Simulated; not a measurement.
Input file:

```
crystal:
  periodic: [false, false, false]
  atoms:
    - { symbol: B, position_ang: [0.0, 0.0, 0.0] }
    - { symbol: H, position_ang: [0.0, 0.0, 1.44] }
    - { symbol: H, position_ang: [1.0305, 0.0, -0.595] }
    - { symbol: H, position_ang: [-1.0305, 0.0, -0.595] }
    - { symbol: H, position_ang: [0.0, 0.0, 2.4] }
magnetization:
  spin_polarized: true
  initial_magnetization: 1
basis:
  gaussian: { orbitals: def2-SVP }
hamiltonian:
  xc: revpbe
relax:
  f_tol: 0.15
  max_steps: 25
  restrain:
    - { distance: [1, 4], at: 1.86, k: 30.0 }
    - { distance: [0, 1], at: 1.19, k: 30.0 }
output:
  orbitals: {}
```

Run with:

```sh
dft run input.yaml --threads 1 --pin off --max-ram 2048MiB --backend cpu --events-out ev --progress --plain --runs-dir out
```

The fields are those of the relaxed geometry.

These are results of UKS revPBE/def2-SVP, not measurements.

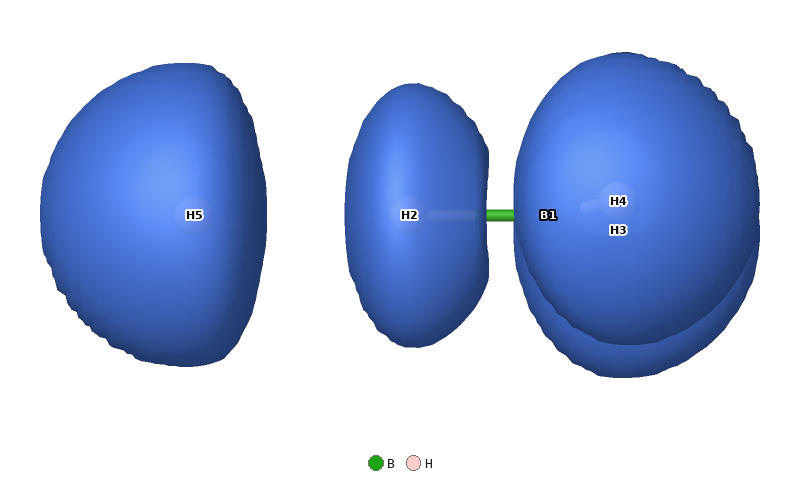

BH$_{3}$···H (doublet). Isosurface of the ELF at 0.8 (blue), seen from one side. Core shells and regions of very low density are left out.

Q: What do the ELF domains correspond to?

A: At this value the surface marks out four regions around hydrogen nuclei.

Values along some short contacts:
H2···H5 (1.87 Å): the ELF dips to about 0.15 between them. B–H (1.20 Å): the ELF climbs to about 1 towards the hydrogen, as it does in any bond to H (an ordinary covalent bond to hydrogen).

Cost: the revPBE/def2-SVP relaxation behind this (5 atoms in its input) needed 3.4 s on one thread of AMD EPYC 7R43 (Zen 3), with a peak memory of 0.11 GiB. The host was shared, so the time is rough. The program was a development build.
